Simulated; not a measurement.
**GeH3O2F: molecular dynamics (part 1 of 5)**

System: GeH3O2F.
Method: RKS BHLYP-D4/def2-SVP.

It belongs to a series of runs on one base structure; here: dynamics from the last frame of an earlier run. Figures and captions count atoms from 1; the log counts them from 0 in places.

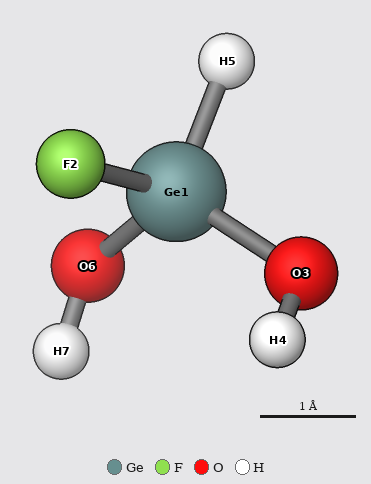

**Figure 1.** The structure as given in the input (ball-and-stick view, seen at a tilt; atoms are numbered from 1 in the order of the input). Sticks mark near contacts. Bond lengths as drawn: F–Ge 1.74 Å, Ge–H 1.54 Å, Ge–O 1.71 to 1.75 Å and H–O 0.95 to 0.96 Å.

## Input
```yaml
crystal:
  periodic: [false, false, false]
  atoms:
    - { symbol: Ge, position_ang: [-0.025121, -0.029479, -0.085885] }
    - { symbol: F, position_ang: [0.068372, -0.03217, 1.653282] }
    - { symbol: O, position_ang: [1.651945, 0.026599, -0.581287] }
    - { symbol: H, position_ang: [2.246565, -0.560865, -0.117576] }
    - { symbol: H, position_ang: [-0.677788, 1.301807, -0.486211] }
    - { symbol: O, position_ang: [-0.975783, -1.392174, -0.476169] }
    - { symbol: H, position_ang: [-0.6065, -2.264485, -0.362797] }
basis:
  gaussian: { orbitals: def2-SVP }
hamiltonian:
  xc: { name: BHLYP }
  dispersion: d4
md:
  timestep: 0.25
  n_steps: 150
  ensemble: nvt_langevin
  temperature: 500.0
  initial_velocities: maxwell_boltzmann
  seed: 759764
  friction: 0.02
  temperature_schedule:
    - { n_steps: 37, end_temperature: 500.0 }
    - { n_steps: 113, end_temperature: 1000.0 }
```

Command:
```bash
dft run input.yaml --threads 1 --pin off --max-ram 2048MiB --backend cpu --events-out ev --progress --plain --runs-dir out
```

## What the program printed
```
Engine: dft, aarch64-unknown-linux-gnu
Functional definition: BHLYP
  parameter a = 0.5
  exchange = (1 - a)*b88_x + a*exact_x
  correlation = lyp_c
918 factors; integrals over basis functions are off by at most 3.3e-4 eV
mean field evaluation 1: about -63357.3461 eV, gradient 6.4e1 eV
mean field evaluation 2: about -63355.3016 eV, gradient 7.4e1 eV
mean field evaluation 4: about -63364.0145 eV, gradient 1.6e0 eV
mean field evaluation 8: about -63364.0511 eV, gradient 1.2e-1 eV
mean field evaluation 16: about -63364.0511 eV, gradient 9.3e-6 eV
mean field -63364.05112797 eV, -2328.5859292565 hartree, gradient 9.3e-6 eV, S^2 0.000000; 0 other end points of the search recorded, 0 dependent functions left out
the calculation of the forces begins
reference -63364.05126348 eV, -2328.5859342363 hartree; 30, 30 occupied and 59, 59 virtual orbitals, 918 factors
md step     0: t =     0.00 fs  T =   428.6 K (target 500.0 K)  F+E_penalty+E_count = -63364.18713526 eV  E_kin = 0.387780 eV  (27 SCF iters)
these checks for a lower state are left out or cut short: starts, cluster_reference, orbital_swaps, neighbouring_geometries, increment
918 factors; integrals over basis functions are off by at most 3.3e-4 eV
mean field -63364.05054084 eV, -2328.5859076797 hartree, gradient 1.5e-5 eV, S^2 0.000000; 0 other end points of the search recorded, 0 dependent functions left out
the calculation of the forces begins
reference -63364.05067629 eV, -2328.5859126574 hartree; 30, 30 occupied and 59, 59 virtual orbitals, 918 factors
md step     1: t =     0.25 fs  T =   458.2 K (target 500.0 K)  F+E_penalty+E_count = -63364.18656634 eV  E_kin = 0.414600 eV  (32 SCF iters)
[... from here on the SCF iterations and repeated set-up lines of each step are left out, up to the last step ...]
md step     2: t =     0.50 fs  T =   474.7 K (target 500.0 K)  F+E_penalty+E_count = -63364.18344154 eV  E_kin = 0.429535 eV  (32 SCF iters)
md step     3: t =     0.75 fs  T =   493.0 K (target 500.0 K)  F+E_penalty+E_count = -63364.17800478 eV  E_kin = 0.446069 eV  (32 SCF iters)
md step     4: t =     1.00 fs  T =   494.5 K (target 500.0 K)  F+E_penalty+E_count = -63364.17173234 eV  E_kin = 0.447413 eV  (32 SCF iters)
md step     5: t =     1.25 fs  T =   448.0 K (target 500.0 K)  F+E_penalty+E_count = -63364.16603334 eV  E_kin = 0.405361 eV  (32 SCF iters)
md step     6: t =     1.50 fs  T =   470.3 K (target 500.0 K)  F+E_penalty+E_count = -63364.16069020 eV  E_kin = 0.425558 eV  (31 SCF iters)
md step     7: t =     1.75 fs  T =   451.5 K (target 500.0 K)  F+E_penalty+E_count = -63364.15574881 eV  E_kin = 0.408549 eV  (32 SCF iters)
md step     8: t =     2.00 fs  T =   431.2 K (target 500.0 K)  F+E_penalty+E_count = -63364.15194794 eV  E_kin = 0.390151 eV  (32 SCF iters)
md step     9: t =     2.25 fs  T =   440.8 K (target 500.0 K)  F+E_penalty+E_count = -63364.14937364 eV  E_kin = 0.398865 eV  (32 SCF iters)
md step    10: t =     2.50 fs  T =   434.7 K (target 500.0 K)  F+E_penalty+E_count = -63364.14749928 eV  E_kin = 0.393349 eV  (32 SCF iters)
md step    11: t =     2.75 fs  T =   426.1 K (target 500.0 K)  F+E_penalty+E_count = -63364.14653474 eV  E_kin = 0.385541 eV  (32 SCF iters)
md step    12: t =     3.00 fs  T =   419.7 K (target 500.0 K)  F+E_penalty+E_count = -63364.14651491 eV  E_kin = 0.379736 eV  (32 SCF iters)
md step    13: t =     3.25 fs  T =   399.5 K (target 500.0 K)  F+E_penalty+E_count = -63364.14657479 eV  E_kin = 0.361471 eV  (32 SCF iters)
md step    14: t =     3.50 fs  T =   396.6 K (target 500.0 K)  F+E_penalty+E_count = -63364.14735584 eV  E_kin = 0.358829 eV  (32 SCF iters)
md step    15: t =     3.75 fs  T =   395.3 K (target 500.0 K)  F+E_penalty+E_count = -63364.14836200 eV  E_kin = 0.357720 eV  (32 SCF iters)
md step    16: t =     4.00 fs  T =   371.0 K (target 500.0 K)  F+E_penalty+E_count = -63364.14819985 eV  E_kin = 0.335719 eV  (32 SCF iters)
md step    17: t =     4.25 fs  T =   379.5 K (target 500.0 K)  F+E_penalty+E_count = -63364.14618938 eV  E_kin = 0.343386 eV  (27 SCF iters)
md step    18: t =     4.50 fs  T =   405.1 K (target 500.0 K)  F+E_penalty+E_count = -63364.14243699 eV  E_kin = 0.366527 eV  (32 SCF iters)
md step    19: t =     4.75 fs  T =   396.0 K (target 500.0 K)  F+E_penalty+E_count = -63364.13709157 eV  E_kin = 0.358352 eV  (32 SCF iters)
md step    20: t =     5.00 fs  T =   402.8 K (target 500.0 K)  F+E_penalty+E_count = -63364.13017589 eV  E_kin = 0.364506 eV  (32 SCF iters)
md step    21: t =     5.25 fs  T =   389.4 K (target 500.0 K)  F+E_penalty+E_count = -63364.12210081 eV  E_kin = 0.352331 eV  (31 SCF iters)
md step    22: t =     5.50 fs  T =   358.5 K (target 500.0 K)  F+E_penalty+E_count = -63364.11341683 eV  E_kin = 0.324338 eV  (32 SCF iters)
md step    23: t =     5.75 fs  T =   325.8 K (target 500.0 K)  F+E_penalty+E_count = -63364.10450190 eV  E_kin = 0.294828 eV  (32 SCF iters)
md step    24: t =     6.00 fs  T =   335.6 K (target 500.0 K)  F+E_penalty+E_count = -63364.09499147 eV  E_kin = 0.303637 eV  (32 SCF iters)
md step    25: t =     6.25 fs  T =   308.1 K (target 500.0 K)  F+E_penalty+E_count = -63364.08549570 eV  E_kin = 0.278776 eV  (25 SCF iters)
md step    26: t =     6.50 fs  T =   289.0 K (target 500.0 K)  F+E_penalty+E_count = -63364.07681755 eV  E_kin = 0.261528 eV  (24 SCF iters)
md step    27: t =     6.75 fs  T =   257.8 K (target 500.0 K)  F+E_penalty+E_count = -63364.06852146 eV  E_kin = 0.233236 eV  (24 SCF iters)
md step    28: t =     7.00 fs  T =   229.7 K (target 500.0 K)  F+E_penalty+E_count = -63364.06095038 eV  E_kin = 0.207877 eV  (25 SCF iters)
md step    29: t =     7.25 fs  T =   222.1 K (target 500.0 K)  F+E_penalty+E_count = -63364.05510451 eV  E_kin = 0.200986 eV  (25 SCF iters)
md step    30: t =     7.50 fs  T =   229.2 K (target 500.0 K)  F+E_penalty+E_count = -63364.05133756 eV  E_kin = 0.207344 eV  (25 SCF iters)
md step    31: t =     7.75 fs  T =   199.2 K (target 500.0 K)  F+E_penalty+E_count = -63364.04947426 eV  E_kin = 0.180241 eV  (25 SCF iters)
md step    32: t =     8.00 fs  T =   201.8 K (target 500.0 K)  F+E_penalty+E_count = -63364.04899771 eV  E_kin = 0.182598 eV  (25 SCF iters)
md step    33: t =     8.25 fs  T =   206.5 K (target 500.0 K)  F+E_penalty+E_count = -63364.04904648 eV  E_kin = 0.186878 eV  (25 SCF iters)
md step    34: t =     8.50 fs  T =   214.9 K (target 500.0 K)  F+E_penalty+E_count = -63364.04935347 eV  E_kin = 0.194433 eV  (25 SCF iters)
md step    35: t =     8.75 fs  T =   246.3 K (target 500.0 K)  F+E_penalty+E_count = -63364.05044319 eV  E_kin = 0.222874 eV  (25 SCF iters)
md step    36: t =     9.00 fs  T =   257.2 K (target 500.0 K)  F+E_penalty+E_count = -63364.05239063 eV  E_kin = 0.232732 eV  (25 SCF iters)
md step    37: t =     9.25 fs  T =   257.4 K (target 500.0 K)  F+E_penalty+E_count = -63364.05493853 eV  E_kin = 0.232911 eV  (27 SCF iters)
md step    38: t =     9.50 fs  T =   268.7 K (target 502.2 K)  F+E_penalty+E_count = -63364.05834404 eV  E_kin = 0.243148 eV  (24 SCF iters)
md step    39: t =     9.75 fs  T =   265.4 K (target 506.6 K)  F+E_penalty+E_count = -63364.06206172 eV  E_kin = 0.240157 eV  (25 SCF iters)
md step    40: t =    10.00 fs  T =   281.0 K (target 511.1 K)  F+E_penalty+E_count = -63364.06544921 eV  E_kin = 0.254226 eV  (25 SCF iters)
md step    41: t =    10.25 fs  T =   276.0 K (target 515.5 K)  F+E_penalty+E_count = -63364.06897041 eV  E_kin = 0.249706 eV  (24 SCF iters)
md step    42: t =    10.50 fs  T =   276.0 K (target 519.9 K)  F+E_penalty+E_count = -63364.07263153 eV  E_kin = 0.249714 eV  (25 SCF iters)
md step    43: t =    10.75 fs  T =   294.7 K (target 524.3 K)  F+E_penalty+E_count = -63364.07645781 eV  E_kin = 0.266687 eV  (25 SCF iters)
md step    44: t =    11.00 fs  T =   265.0 K (target 528.8 K)  F+E_penalty+E_count = -63364.08018174 eV  E_kin = 0.239768 eV  (25 SCF iters)
md step    45: t =    11.25 fs  T =   253.8 K (target 533.2 K)  F+E_penalty+E_count = -63364.08373324 eV  E_kin = 0.229663 eV  (25 SCF iters)
md step    46: t =    11.50 fs  T =   282.2 K (target 537.6 K)  F+E_penalty+E_count = -63364.08755887 eV  E_kin = 0.255376 eV  (25 SCF iters)
md step    47: t =    11.75 fs  T =   325.9 K (target 542.0 K)  F+E_penalty+E_count = -63364.09231336 eV  E_kin = 0.294870 eV  (33 SCF iters)
md step    48: t =    12.00 fs  T =   312.6 K (target 546.5 K)  F+E_penalty+E_count = -63364.09704680 eV  E_kin = 0.282875 eV  (33 SCF iters)
md step    49: t =    12.25 fs  T =   316.3 K (target 550.9 K)  F+E_penalty+E_count = -63364.10106118 eV  E_kin = 0.286238 eV  (33 SCF iters)
md step    50: t =    12.50 fs  T =   341.5 K (target 555.3 K)  F+E_penalty+E_count = -63364.10464221 eV  E_kin = 0.308986 eV  (33 SCF iters)
md step    51: t =    12.75 fs  T =   331.5 K (target 559.7 K)  F+E_penalty+E_count = -63364.10699117 eV  E_kin = 0.299905 eV  (33 SCF iters)
md step    52: t =    13.00 fs  T =   368.0 K (target 564.2 K)  F+E_penalty+E_count = -63364.10834644 eV  E_kin = 0.332952 eV  (33 SCF iters)
md step    53: t =    13.25 fs  T =   394.9 K (target 568.6 K)  F+E_penalty+E_count = -63364.10903638 eV  E_kin = 0.357356 eV  (33 SCF iters)
md step    54: t =    13.50 fs  T =   395.7 K (target 573.0 K)  F+E_penalty+E_count = -63364.10854381 eV  E_kin = 0.358039 eV  (33 SCF iters)
md step    55: t =    13.75 fs  T =   397.8 K (target 577.4 K)  F+E_penalty+E_count = -63364.10663556 eV  E_kin = 0.359960 eV  (33 SCF iters)
md step    56: t =    14.00 fs  T =   411.3 K (target 581.9 K)  F+E_penalty+E_count = -63364.10337291 eV  E_kin = 0.372187 eV  (27 SCF iters)
md step    57: t =    14.25 fs  T =   426.6 K (target 586.3 K)  F+E_penalty+E_count = -63364.09970623 eV  E_kin = 0.385952 eV  (32 SCF iters)
md step    58: t =    14.50 fs  T =   421.0 K (target 590.7 K)  F+E_penalty+E_count = -63364.09609696 eV  E_kin = 0.380938 eV  (32 SCF iters)
md step    59: t =    14.75 fs  T =   427.3 K (target 595.1 K)  F+E_penalty+E_count = -63364.09226009 eV  E_kin = 0.386603 eV  (32 SCF iters)
md step    60: t =    15.00 fs  T =   441.9 K (target 599.6 K)  F+E_penalty+E_count = -63364.08859559 eV  E_kin = 0.399800 eV  (31 SCF iters)
md step    61: t =    15.25 fs  T =   445.4 K (target 604.0 K)  F+E_penalty+E_count = -63364.08659645 eV  E_kin = 0.402991 eV  (32 SCF iters)
md step    62: t =    15.50 fs  T =   476.2 K (target 608.4 K)  F+E_penalty+E_count = -63364.08691216 eV  E_kin = 0.430914 eV  (31 SCF iters)
md step    63: t =    15.75 fs  T =   492.6 K (target 612.8 K)  F+E_penalty+E_count = -63364.08903606 eV  E_kin = 0.445745 eV  (32 SCF iters)
md step    64: t =    16.00 fs  T =   484.9 K (target 617.3 K)  F+E_penalty+E_count = -63364.09165387 eV  E_kin = 0.438769 eV  (32 SCF iters)
md step    65: t =    16.25 fs  T =   499.7 K (target 621.7 K)  F+E_penalty+E_count = -63364.09322528 eV  E_kin = 0.452175 eV  (32 SCF iters)
md step    66: t =    16.50 fs  T =   508.6 K (target 626.1 K)  F+E_penalty+E_count = -63364.09393000 eV  E_kin = 0.460206 eV  (32 SCF iters)
md step    67: t =    16.75 fs  T =   501.4 K (target 630.5 K)  F+E_penalty+E_count = -63364.09425595 eV  E_kin = 0.453710 eV  (32 SCF iters)
md step    68: t =    17.00 fs  T =   481.1 K (target 635.0 K)  F+E_penalty+E_count = -63364.09355291 eV  E_kin = 0.435279 eV  (32 SCF iters)
md step    69: t =    17.25 fs  T =   486.3 K (target 639.4 K)  F+E_penalty+E_count = -63364.09052408 eV  E_kin = 0.440019 eV  (32 SCF iters)
md step    70: t =    17.50 fs  T =   499.1 K (target 643.8 K)  F+E_penalty+E_count = -63364.08566541 eV  E_kin = 0.451568 eV  (31 SCF iters)
md step    71: t =    17.75 fs  T =   464.4 K (target 648.2 K)  F+E_penalty+E_count = -63364.08029852 eV  E_kin = 0.420184 eV  (32 SCF iters)
md step    72: t =    18.00 fs  T =   479.8 K (target 652.7 K)  F+E_penalty+E_count = -63364.07416708 eV  E_kin = 0.434097 eV  (32 SCF iters)
md step    73: t =    18.25 fs  T =   489.8 K (target 657.1 K)  F+E_penalty+E_count = -63364.06830607 eV  E_kin = 0.443166 eV  (27 SCF iters)
md step    74: t =    18.50 fs  T =   487.1 K (target 661.5 K)  F+E_penalty+E_count = -63364.06315695 eV  E_kin = 0.440711 eV  (32 SCF iters)
md step    75: t =    18.75 fs  T =   526.5 K (target 665.9 K)  F+E_penalty+E_count = -63364.05778806 eV  E_kin = 0.476392 eV  (32 SCF iters)
md step    76: t =    19.00 fs  T =   543.1 K (target 670.4 K)  F+E_penalty+E_count = -63364.05218623 eV  E_kin = 0.491431 eV  (31 SCF iters)
md step    77: t =    19.25 fs  T =   542.4 K (target 674.8 K)  F+E_penalty+E_count = -63364.04706742 eV  E_kin = 0.490791 eV  (32 SCF iters)
md step    78: t =    19.50 fs  T =   508.1 K (target 679.2 K)  F+E_penalty+E_count = -63364.04194116 eV  E_kin = 0.459777 eV  (31 SCF iters)
md step    79: t =    19.75 fs  T =   538.2 K (target 683.6 K)  F+E_penalty+E_count = -63364.03619564 eV  E_kin = 0.486964 eV  (32 SCF iters)
md step    80: t =    20.00 fs  T =   569.4 K (target 688.1 K)  F+E_penalty+E_count = -63364.02981489 eV  E_kin = 0.515196 eV  (32 SCF iters)
md step    81: t =    20.25 fs  T =   593.9 K (target 692.5 K)  F+E_penalty+E_count = -63364.02343725 eV  E_kin = 0.537361 eV  (32 SCF iters)
md step    82: t =    20.50 fs  T =   561.6 K (target 696.9 K)  F+E_penalty+E_count = -63364.01770437 eV  E_kin = 0.508130 eV  (32 SCF iters)
md step    83: t =    20.75 fs  T =   528.0 K (target 701.3 K)  F+E_penalty+E_count = -63364.01250379 eV  E_kin = 0.477752 eV  (32 SCF iters)
md step    84: t =    21.00 fs  T =   512.0 K (target 705.8 K)  F+E_penalty+E_count = -63364.00798561 eV  E_kin = 0.463293 eV  (32 SCF iters)
md step    85: t =    21.25 fs  T =   511.4 K (target 710.2 K)  F+E_penalty+E_count = -63364.00480401 eV  E_kin = 0.462735 eV  (32 SCF iters)
md step    86: t =    21.50 fs  T =   523.3 K (target 714.6 K)  F+E_penalty+E_count = -63364.00293128 eV  E_kin = 0.473516 eV  (32 SCF iters)
md step    87: t =    21.75 fs  T =   522.9 K (target 719.0 K)  F+E_penalty+E_count = -63364.00205475 eV  E_kin = 0.473091 eV  (32 SCF iters)
md step    88: t =    22.00 fs  T =   538.5 K (target 723.5 K)  F+E_penalty+E_count = -63364.00198536 eV  E_kin = 0.487203 eV  (32 SCF iters)
md step    89: t =    22.25 fs  T =   560.0 K (target 727.9 K)  F+E_penalty+E_count = -63364.00103437 eV  E_kin = 0.506732 eV  (32 SCF iters)
md step    90: t =    22.50 fs  T =   593.4 K (target 732.3 K)  F+E_penalty+E_count = -63363.99888770 eV  E_kin = 0.536957 eV  (27 SCF iters)
md step    91: t =    22.75 fs  T =   633.1 K (target 736.7 K)  F+E_penalty+E_count = -63363.99552884 eV  E_kin = 0.572883 eV  (32 SCF iters)
md step    92: t =    23.00 fs  T =   608.1 K (target 741.2 K)  F+E_penalty+E_count = -63363.99103913 eV  E_kin = 0.550188 eV  (32 SCF iters)
md step    93: t =    23.25 fs  T =   585.2 K (target 745.6 K)  F+E_penalty+E_count = -63363.98534513 eV  E_kin = 0.529528 eV  (32 SCF iters)
md step    94: t =    23.50 fs  T =   608.2 K (target 750.0 K)  F+E_penalty+E_count = -63363.97809708 eV  E_kin = 0.550306 eV  (32 SCF iters)
md step    95: t =    23.75 fs  T =   594.1 K (target 754.4 K)  F+E_penalty+E_count = -63363.96917272 eV  E_kin = 0.537551 eV  (32 SCF iters)
md step    96: t =    24.00 fs  T =   550.1 K (target 758.8 K)  F+E_penalty+E_count = -63363.95957374 eV  E_kin = 0.497747 eV  (32 SCF iters)
md step    97: t =    24.25 fs  T =   541.8 K (target 763.3 K)  F+E_penalty+E_count = -63363.95160317 eV  E_kin = 0.490252 eV  (32 SCF iters)
md step    98: t =    24.50 fs  T =   528.8 K (target 767.7 K)  F+E_penalty+E_count = -63363.94495352 eV  E_kin = 0.478506 eV  (32 SCF iters)
md step    99: t =    24.75 fs  T =   509.7 K (target 772.1 K)  F+E_penalty+E_count = -63363.94087045 eV  E_kin = 0.461142 eV  (32 SCF iters)
md step   100: t =    25.00 fs  T =   487.1 K (target 776.5 K)  F+E_penalty+E_count = -63363.94178392 eV  E_kin = 0.440749 eV  (32 SCF iters)
md step   101: t =    25.25 fs  T =   526.8 K (target 781.0 K)  F+E_penalty+E_count = -63363.94569315 eV  E_kin = 0.476665 eV  (32 SCF iters)
md step   102: t =    25.50 fs  T =   507.6 K (target 785.4 K)  F+E_penalty+E_count = -63363.95130044 eV  E_kin = 0.459244 eV  (32 SCF iters)
md step   103: t =    25.75 fs  T =   542.5 K (target 789.8 K)  F+E_penalty+E_count = -63363.95801167 eV  E_kin = 0.490887 eV  (32 SCF iters)
md step   104: t =    26.00 fs  T =   553.9 K (target 794.2 K)  F+E_penalty+E_count = -63363.96395531 eV  E_kin = 0.501205 eV  (32 SCF iters)
md step   105: t =    26.25 fs  T =   615.9 K (target 798.7 K)  F+E_penalty+E_count = -63363.96715700 eV  E_kin = 0.557263 eV  (32 SCF iters)
md step   106: t =    26.50 fs  T =   666.3 K (target 803.1 K)  F+E_penalty+E_count = -63363.96601887 eV  E_kin = 0.602853 eV  (33 SCF iters)
md step   107: t =    26.75 fs  T =   636.2 K (target 807.5 K)  F+E_penalty+E_count = -63363.96152695 eV  E_kin = 0.575683 eV  (27 SCF iters)
md step   108: t =    27.00 fs  T =   675.5 K (target 811.9 K)  F+E_penalty+E_count = -63363.95497905 eV  E_kin = 0.611171 eV  (32 SCF iters)
md step   109: t =    27.25 fs  T =   675.8 K (target 816.4 K)  F+E_penalty+E_count = -63363.94567482 eV  E_kin = 0.611445 eV  (32 SCF iters)
md step   110: t =    27.50 fs  T =   680.4 K (target 820.8 K)  F+E_penalty+E_count = -63363.93430451 eV  E_kin = 0.615666 eV  (32 SCF iters)
md step   111: t =    27.75 fs  T =   649.5 K (target 825.2 K)  F+E_penalty+E_count = -63363.92216223 eV  E_kin = 0.587707 eV  (32 SCF iters)
md step   112: t =    28.00 fs  T =   646.2 K (target 829.6 K)  F+E_penalty+E_count = -63363.91053874 eV  E_kin = 0.584712 eV  (32 SCF iters)
md step   113: t =    28.25 fs  T =   659.7 K (target 834.1 K)  F+E_penalty+E_count = -63363.90086146 eV  E_kin = 0.596886 eV  (32 SCF iters)
md step   114: t =    28.50 fs  T =   634.0 K (target 838.5 K)  F+E_penalty+E_count = -63363.89674154 eV  E_kin = 0.573645 eV  (32 SCF iters)
md step   115: t =    28.75 fs  T =   646.2 K (target 842.9 K)  F+E_penalty+E_count = -63363.90100788 eV  E_kin = 0.584681 eV  (32 SCF iters)
md step   116: t =    29.00 fs  T =   690.8 K (target 847.3 K)  F+E_penalty+E_count = -63363.91124337 eV  E_kin = 0.625086 eV  (32 SCF iters)
md step   117: t =    29.25 fs  T =   662.4 K (target 851.8 K)  F+E_penalty+E_count = -63363.92351738 eV  E_kin = 0.599360 eV  (32 SCF iters)
md step   118: t =    29.50 fs  T =   647.5 K (target 856.2 K)  F+E_penalty+E_count = -63363.93768834 eV  E_kin = 0.585829 eV  (32 SCF iters)
md step   119: t =    29.75 fs  T =   647.6 K (target 860.6 K)  F+E_penalty+E_count = -63363.95228866 eV  E_kin = 0.585920 eV  (32 SCF iters)
md step   120: t =    30.00 fs  T =   667.0 K (target 865.0 K)  F+E_penalty+E_count = -63363.96633112 eV  E_kin = 0.603532 eV  (32 SCF iters)
md step   121: t =    30.25 fs  T =   661.9 K (target 869.5 K)  F+E_penalty+E_count = -63363.98018910 eV  E_kin = 0.598860 eV  (32 SCF iters)
md step   122: t =    30.50 fs  T =   686.1 K (target 873.9 K)  F+E_penalty+E_count = -63363.99250228 eV  E_kin = 0.620760 eV  (32 SCF iters)
md step   123: t =    30.75 fs  T =   722.3 K (target 878.3 K)  F+E_penalty+E_count = -63364.00188249 eV  E_kin = 0.653526 eV  (32 SCF iters)
md step   124: t =    31.00 fs  T =   709.7 K (target 882.7 K)  F+E_penalty+E_count = -63364.00632182 eV  E_kin = 0.642175 eV  (27 SCF iters)
md step   125: t =    31.25 fs  T =   690.9 K (target 887.2 K)  F+E_penalty+E_count = -63364.00563459 eV  E_kin = 0.625138 eV  (32 SCF iters)
md step   126: t =    31.50 fs  T =   663.6 K (target 891.6 K)  F+E_penalty+E_count = -63364.00016674 eV  E_kin = 0.600437 eV  (32 SCF iters)
md step   127: t =    31.75 fs  T =   678.4 K (target 896.0 K)  F+E_penalty+E_count = -63363.99161421 eV  E_kin = 0.613821 eV  (32 SCF iters)
md step   128: t =    32.00 fs  T =   698.4 K (target 900.4 K)  F+E_penalty+E_count = -63363.98190370 eV  E_kin = 0.631969 eV  (32 SCF iters)
md step   129: t =    32.25 fs  T =   692.9 K (target 904.9 K)  F+E_penalty+E_count = -63363.97222215 eV  E_kin = 0.626914 eV  (32 SCF iters)
md step   130: t =    32.50 fs  T =   670.7 K (target 909.3 K)  F+E_penalty+E_count = -63363.96610363 eV  E_kin = 0.606866 eV  (32 SCF iters)
md step   131: t =    32.75 fs  T =   651.9 K (target 913.7 K)  F+E_penalty+E_count = -63363.96236005 eV  E_kin = 0.589818 eV  (31 SCF iters)
md step   132: t =    33.00 fs  T =   665.0 K (target 918.1 K)  F+E_penalty+E_count = -63363.95857190 eV  E_kin = 0.601738 eV  (32 SCF iters)
```

Time and hardware: the BHLYP-D4/def2-SVP dynamics run behind this (7 atoms in its input) took 9.1 min of wall time on one thread of Arm Neoverse V1, with a peak memory of 0.18 GiB. The host was shared, and the program was a development build.
